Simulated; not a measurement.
# LaBi: Wannier-function calculation

System: LaBi (Pm-3m, 2 atoms in the cell).
Method: maximally localised Wannier functions of PBE bands, plane waves, PAW, no spin polarisation.

The structure was built on a prototype by a generator. The geometry comes from this level: r2SCAN. It belongs to a series of runs on one base structure; here: metal d and anion p, disentangled. Figures and captions count atoms from 1; the log counts them from 0 in places.

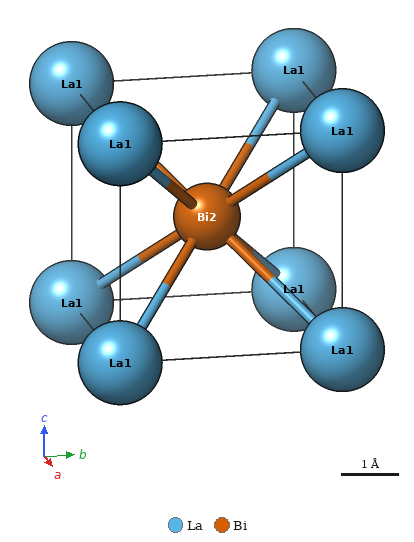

Fig. 1: The structure as given in the input (ball-and-stick view of the cell of the calculation, seen slightly off an axis; atoms are numbered from 1 in the order of the input). An atom can appear more than once, as a periodic image. Near neighbours in the periodic cell (some may lie outside the picture): La has 8 Bi at 3.51 Å; Bi has 8 La at 3.51 Å.

Input:
```yaml
crystal:
  lattice:
    - [4.0486208702, 0.0, 0.0]
    - [0.0, 4.0486208702, 0.0]
    - [0.0, 0.0, 4.0486208702]
  atoms:
    - { symbol: La, position: [0.0, 0.0, 0.0] }
    - { symbol: Bi, position: [0.5, 0.5, 0.5] }
kpoints:
  mp_grid: { grid: [6, 6, 6] }
  band_path:
    path:
      - [[0.0, 0.0, 0.0], [-2.651844423638e-71, 0.5, 2.973126538196e-36], [0.5, 0.5, -1.486563269098e-35], [0.0, 0.0, 0.0], [0.5, 0.5, 0.5], [-2.651844423638e-71, 0.5, 2.973126538196e-36]]
      - [[0.5, 0.5, 0.5], [0.5, 0.5, -1.486563269098e-35]]
    npoints: 10
hamiltonian:
  xc: pbe
scf:
  occupations: { method: fermi_dirac, width: 0.02 }
  n_extra_bands: 8
output:
  forces: false
  stress: false
  eigenvalues: true
  wannier:
    kmesh: [4, 4, 4]
    projections: [{ species: La, l: d, shell: 5 }, { species: Bi, l: p, shell: 6 }]
    minimise: true
    write_hr: true
    conv_tol: 1.0e-08
    max_iter: 3000
    disentanglement: { window: [1.93, 20.93], frozen_window: [5.93, 12.93] }
  write_density: true
  write_potential: true
  elf: true
  volumetric_format: npy
```

File wannier.win:
```
! dft wannier90 interface
! projections by site (counted from 0) and shell: 0 5D, 1 6P
! states of the run's bands (counted from 1): 1-30
num_bands = 30
num_wann  = 8
num_iter  = 2000
conv_tol = 1e-8
conv_window = 5
dis_win_min = 1.93
dis_win_max = 20.93
dis_froz_min = 5.93
dis_froz_max = 12.93
dis_num_iter = 10000
guiding_centres = true
write_hr = true

begin unit_cell_cart
Ang
             4.0486208702                      0.0                      0.0
                      0.0             4.0486208702                      0.0
                      0.0                      0.0             4.0486208702
end unit_cell_cart

begin atoms_frac
La                       0.0                      0.0                      0.0
Bi                       0.5                      0.5                      0.5
end atoms_frac

mp_grid = 4 4 4
```

Machine: 4 threads of Arm Neoverse V1, 112 GiB of memory available, shared host.

Launched with:
```bash
dft run input.yaml --threads 4 --pin off --max-ram 3686MiB --backend cpu --events-out ev --progress --plain --runs-dir out
```

Output:
```
La: projections on atomic orbitals take those of the free atom [Kr 4d10] 4f0 5s2 5p6 5d1 6s2, of charge +0.00 (hamiltonian.pseudopotentials.projection_atoms); the dataset's partial waves leave at most 1.9e-5 of an orbital's norm unspanned inside its sphere
scf.n_extra_bands = 8 over 13 filled bands (N_el = 26.0): the run solves 21 bands
Engine: dft, aarch64-unknown-linux-gnu
Pseudopotentials: kind: paw
Pseudopotential: La, paw, valence charge 11, recommended cutoff 420 eV (normal), La.paw
Pseudopotential: Bi, paw, valence charge 15, recommended cutoff 420 eV (normal), Bi.paw
Functional definition: PBE
  parameter kappa = 0.804
  parameter beta = 0.06672455060314922
  exchange = pbe_x(kappa = kappa, mu = beta*pi^2/3)
  correlation = pbe_c(beta = beta)
Crystal: 2 atoms, lattice volume = 66.362 Å³
Basis set: ecut = 420 eV, 1309 PW (Γ)
Bands: 21, of which v1, the nominal top of the filled ones, is band 13 counted from 1 (12 counted from 0)
Symmetry: 48 space group operations
Space group: Pm-3m (ITA 221), of the structure as read, at distance tolerance 4.0e-5 Å
k-points: 20 of 216
Non-local potential: La, projectors of the file, l = 0: 3, l = 1: 2, l = 2: 2, l = 3: 3
Non-local potential: Bi, projectors of the file, l = 0: 2, l = 1: 2, l = 2: 2, l = 3: 2
PAW form: soft (Blöchl's): semilocal exchange-correlation on the pseudo side does not see the compensation charge
PAW one-centre angular grid: La, 590 points (default); XC on 64 Gauss nodes
PAW one-centre angular grid: Bi, 590 points (default); XC on 64 Gauss nodes
Initial density: superposition of atomic densities (neutral atoms: chi_scale 0, normalization atom), corrected by the library's trained network
Initial wavefunctions: pseudopotential atomic-orbital guess
Functional: x = pbe(κ = 0.804, μ = 0.2195149727645171), c = pbe(β = 0.06672455060314922)
SCF iter   1: F=—  HF=-18648.318437 eV  |F-HF|=—  |Δ(HF+E_count)|=         —  Δρ=7.07e-3  dr2=7.05e-2  ethr=1.77e-3  ⟨swp⟩=5.2  Hψ=1714  notcnv=0
preconditioner: auto → Resta (q_TF=auto, 2.334 Å⁻¹)  ε∞=2.9  [insulator: Δε(μ)=0.083 eV  Ē_g=16.235 eV  σ=0.020 eV  W_gap=0.76  n_scr=18 (ndim 8)  ℏωp=22.3 eV  f_vac=0.000  D(μ)=1.66/eV (n_scr^D=6)  ε∞_Penn≈2.9]
SCF iter   2: F=—  HF=-18648.307139 eV  |F-HF|=—  |Δ(HF+E_count)|=   1.13e-2  Δρ=3.34e-3  dr2=7.42e-3  ethr=2.71e-4  ⟨swp⟩=1.9  Hψ=617  notcnv=0  defer=16
preconditioner: auto → Kerker (q_TF=auto, 2.334 Å⁻¹)  [metal: Δε(μ)=0.026 eV  Ē_g=16.076 eV  σ=0.020 eV  W_gap=0.31  n_scr=18 (ndim 8)  ℏωp=22.3 eV  f_vac=0.000  D(μ)=3.60/eV (n_scr^D=32)]
SCF iter   3: F=—  HF=-18648.307332 eV  |F-HF|=—  |Δ(HF+E_count)|=   1.93e-4  Δρ=1.41e-3  dr2=1.37e-3  ethr=2.86e-5  ⟨swp⟩=2.5  Hψ=728  notcnv=0  defer=36
SCF iter   4: F=—  HF=-18648.307763 eV  |F-HF|=—  |Δ(HF+E_count)|=   4.31e-4  Δρ=4.43e-4  dr2=1.33e-4  ethr=5.27e-6  ⟨swp⟩=2.2  Hψ=619  notcnv=0  defer=36
SCF iter   5: F=—  HF=-18648.307845 eV  |F-HF|=—  |Δ(HF+E_count)|=   8.13e-5  Δρ=5.72e-5  dr2=1.76e-6  ethr=5.12e-7  ⟨swp⟩=2.1  Hψ=584  notcnv=0  defer=36
SCF iter   6: F=—  HF=-18648.307865 eV  |F-HF|=—  |Δ(HF+E_count)|=   2.09e-5  Δρ=1.46e-5  dr2=1.72e-7  ethr=6.79e-9  ⟨swp⟩=2.0  Hψ=649  notcnv=0  defer=36
SCF iter   7: F=-18648.307865 eV  HF=-18648.307865 eV  |F-HF|=2.71e-9  |Δ(HF+E_count)|=   2.03e-8  Δρ=3.96e-6  dr2=1.22e-8  ethr=3.85e-10  ⟨swp⟩=7.5  Hψ=1527  notcnv=0
SCF 1 converged in 7 iterations: F = -18648.307865 eV  dr2 = 1.22e-8
  greatest PAW one-centre occupation: 0.987 electrons in one spin orbital (limit 2), on the Bi atom at site 1 (counted from 0), in its partial waves of l = 2
```

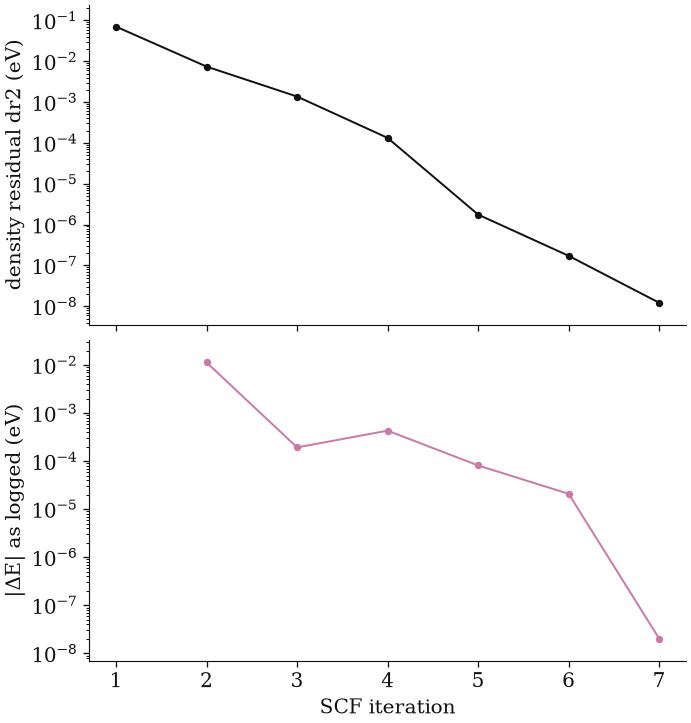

Fig. 2: Convergence of the self-consistent field: density residual dr2 and size of the energy change against the SCF iteration. The residual falls at every step.

```
NSCF: frozen V_eff on 62 k-points
NSCF: frozen V_eff on 13 k-points
the Wannier pass solved 13 of the 64 points of its mesh, and has the states at the others by symmetry: states obtained by the crystal's operations at points that were solved too leave a residual of 5.80e-13 eV (read by the count's bands and the next), within 4.17e-6 eV
NSCF: frozen V_eff on 13 k-points
the Wannier pass solved 13 of the 64 points of its mesh, and has the states at the others by symmetry: states obtained by the crystal's operations at points that were solved too leave a residual of 5.63e-13 eV (read by the count's bands and the next), within 4.17e-6 eV
NSCF: frozen V_eff on 13 k-points
the Wannier pass solved 13 of the 64 points of its mesh, and has the states at the others by symmetry: states obtained by the crystal's operations at points that were solved too leave a residual of 5.64e-13 eV (read by the count's bands and the next), within 4.17e-6 eV
SCF converged after 7 iterations
Free energy (F): -18648.307865 eV
Harris-Foulkes:  -18648.307865 eV  (|F-HF|=2.71e-9)
Internal energy: -18648.303430 eV  (E = F + TS)
E sigma→0 (E₀):  -18648.305648 eV
Entropy (-TS):   -0.004435 eV (-2.218 meV/atom)
Fermi energy:    11.690669 eV
--- Per-component energies (eV) ---
  E_band       = -113.943113
  E_kinetic    = 495.129406
  E_local      = -1799.907878  (includes V_loc(G=0)·N_el)
  E_nonlocal   = 654.598550
  E_hartree    = 589.281053
  E_xc         = -289.788279
  E_vxc        = -291.027633  (∫ρ·V_xc dr)
  E_paw        = -16081.193332  (= ΣΔE_a)
  E_vpaw       = -351.294239  (= ΣTr[D̂ρ^β])
  E_aug_tail   = -0.000444  (compensation charges beyond the density's cutoff)
  E_ewald      = -2216.422507
  E_smearing   = -0.004435  (= −TS)
  E_closure    = 0.000000  (closes the sum)
  Σ components = -18648.307865   (vs F -18648.307865, Δ=0.00e0)
--- Band table (eV; the first three rows and the last of 20) ---
  k-point 0: bands = ["-21.4630", "-10.2724", "-10.2724", "-10.2627", "-10.2627", "-10.2627", "-5.0076", "-5.0076", "-5.0076", "0.6593", "11.0539", "11.0539", "11.9273", "11.9273", "11.9273", "13.2079", "13.2079", "13.2079", "13.3692", "14.0191", "14.0191"]
  k-point 1: bands = ["-21.4560", "-10.2720", "-10.2670", "-10.2670", "-10.2638", "-10.2624", "-5.1397", "-4.9914", "-4.9914", "0.8931", "9.9809", "11.1646", "11.6781", "11.6781", "12.1286", "13.1623", "13.2124", "13.2124", "13.3578", "13.6749", "13.6749"]
  k-point 2: bands = ["-21.4419", "-10.2754", "-10.2754", "-10.2711", "-10.2618", "-10.2467", "-5.3851", "-4.9588", "-4.9588", "1.4035", "8.2947", "11.1988", "11.1988", "11.4290", "12.9370", "13.0341", "13.2291", "13.2291", "13.3360", "13.4919", "13.4919"]
  k-point 19: bands = ["-21.3831", "-10.2976", "-10.2976", "-10.2976", "-10.2165", "-10.2165", "-5.2555", "-5.2555", "-5.2555", "2.2896", "8.2265", "8.2265", "8.2265", "13.2086", "13.2086", "13.2086", "13.4242", "13.4242", "13.4242", "13.4592", "16.1832"]
Wannier search: line search 1 of at most 3000: gauge-dependent spread (as the search counts it) 2.9097046 Å², largest recent change 7.1e-1 Å² and fall left 3.3e-3 Å² against conv_tol 1.0e-8 Å², 0 stops escaped
WARN: [file] by an estimate from the overlaps, the levels of the selected subspace lie 0.088 eV from the frozen bands on average, midway between mesh points. Up to 0.02 eV counts as a good interpolation. More projections, another frozen window or a finer output.wannier.kmesh can bring them closer
```

File rho_z.tsv:
```
# z_ang	rho[e/angstrom^3]
# format = dft-planar-average/11
# lattice	4.048620870	0.000000000	0.000000000
# lattice	0.000000000	4.048620870	0.000000000
# lattice	0.000000000	0.000000000	4.048620870
# sites	2
# site	57	0.000000000	0.000000000	0.000000000
# site	83	2.024310435	2.024310435	2.024310435
0.000000	3.854989e-1
0.134954	3.821983e-1
0.269908	3.719918e-1
0.404862	3.534497e-1
0.539816	3.245488e-1
0.674770	2.870580e-1
0.809724	2.492862e-1
0.944678	2.238294e-1
1.079632	2.198151e-1
1.214586	2.469675e-1
1.349540	3.168610e-1
1.484494	4.225368e-1
1.619448	5.408044e-1
1.754402	6.475715e-1
1.889356	7.223594e-1
2.024310	7.496095e-1
2.159264	7.223594e-1
2.294218	6.475715e-1
2.429173	5.408044e-1
2.564127	4.225368e-1
2.699081	3.168610e-1
2.834035	2.469675e-1
2.968989	2.198151e-1
3.103943	2.238294e-1
3.238897	2.492862e-1
3.373851	2.870580e-1
3.508805	3.245488e-1
3.643759	3.534497e-1
3.778713	3.719918e-1
3.913667	3.821983e-1
```

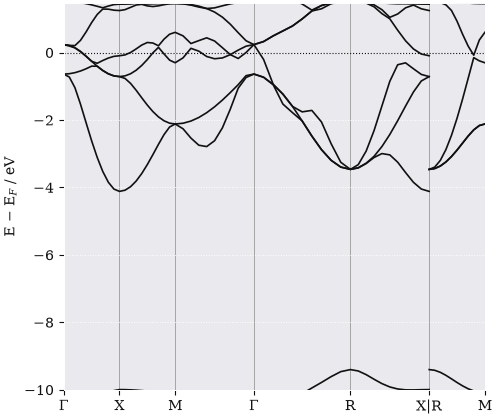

Fig. 3: Band structure along Γ–X–M–Γ–R–X|R–M, with energies from the Fermi level. Bands cross the Fermi level: a metal at this level of theory.

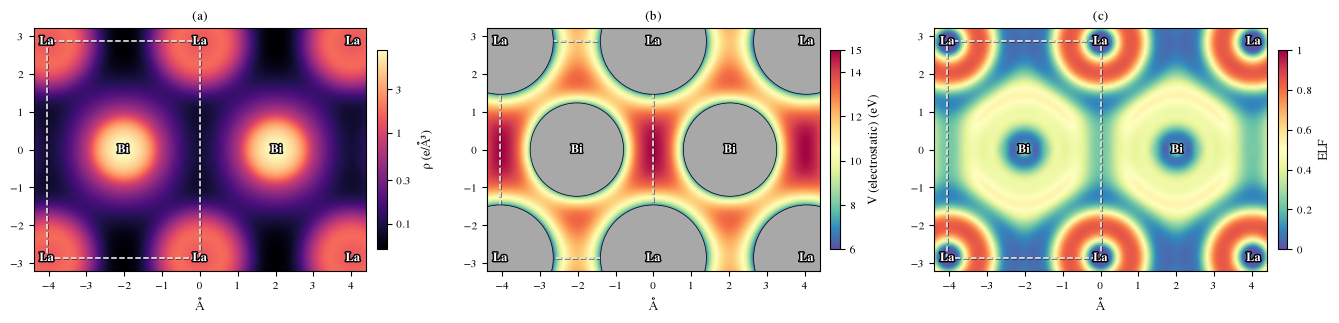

Fig. 4: (a) valence charge density (pseudo); (b) electrostatic potential (local pseudopotential plus Hartree) felt by an electron; (c) electron localisation function on the (11̄0) plane of the conventional cell. Grey discs, where drawn, cover atomic cores. Atoms in the plane: La and Bi. La–Bi (3.51 Å): ρ is about 0.14 e/Å³ halfway; the ELF peaks at about 0.55 in the valence shell of Bi, 1.4 Å from its nucleus, and drops to about 0.15 between the two atoms. Away from the nuclei the density in this plane falls to 0.05 e/Å³ at its lowest. The strong features right at La lie inside the PAW spheres (semicore, d or f shells) and say nothing about bonding. Outside the cores the potential energy rises away from the atoms and is highest about 2.0 Å from the nearest atoms; outside the discs it spans about 8 eV, and its zero is arbitrary. The fields are those of the smooth PAW valence density.

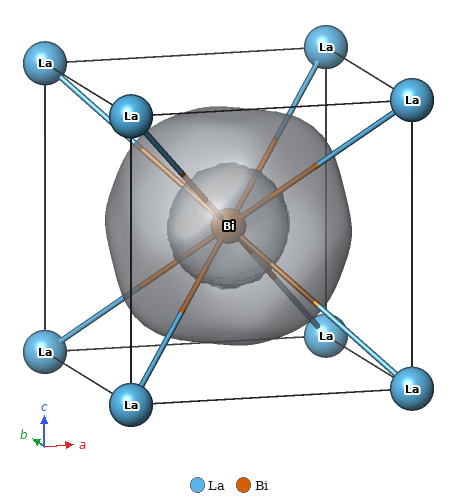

Fig. 5: Isosurface of the electron localisation function at 0.4 (grey), seen slightly off an axis. Core shells and regions of very low density are left out. Sticks mark near contacts. The outline is the cell set on symmetry axes. Along the contacts the grid gives the following. La–Bi (3.51 Å): the ELF peaks at about 0.55 in the valence shell of Bi, 1.4 Å from its nucleus, and drops to about 0.15 between the two atoms.

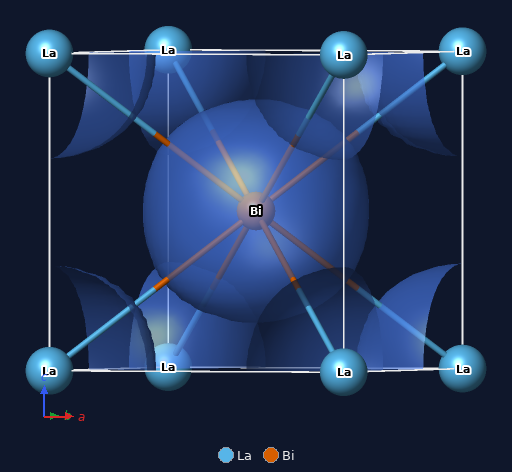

Fig. 6: Isosurface of the valence electron density at 0.2 e/Å³ (blue), seen at an oblique angle. Sticks mark near contacts. The outline is the cell set on symmetry axes. At this value the density breaks into separate islands; it holds about 80 % of the electrons treated as valence (semicore included). It is pinched off along the La–Bi (3.51 Å) contacts. On the grid the lowest density along these lines, outside the cores, is 0.14 e/Å³ (La–Bi, 3.51 Å).

Key numbers:

| quantity | value |
| --- | --- |
| outcome | converged |
| space group (tolerance 0.01 Å) | Pm-3m (221) |
| electrons treated | 26 |
| free energy | −18648.3079 eV |
| total spread of the Wannier functions | 34.726 Å² |
| Fermi energy | 11.691 eV |
| band gap | none (metallic) |
| wall time | 4 s (CPU time 14 s) |
| peak memory | 0.37 GiB |

Remarks:

Spin–orbit coupling is left out, which matters for Bi.
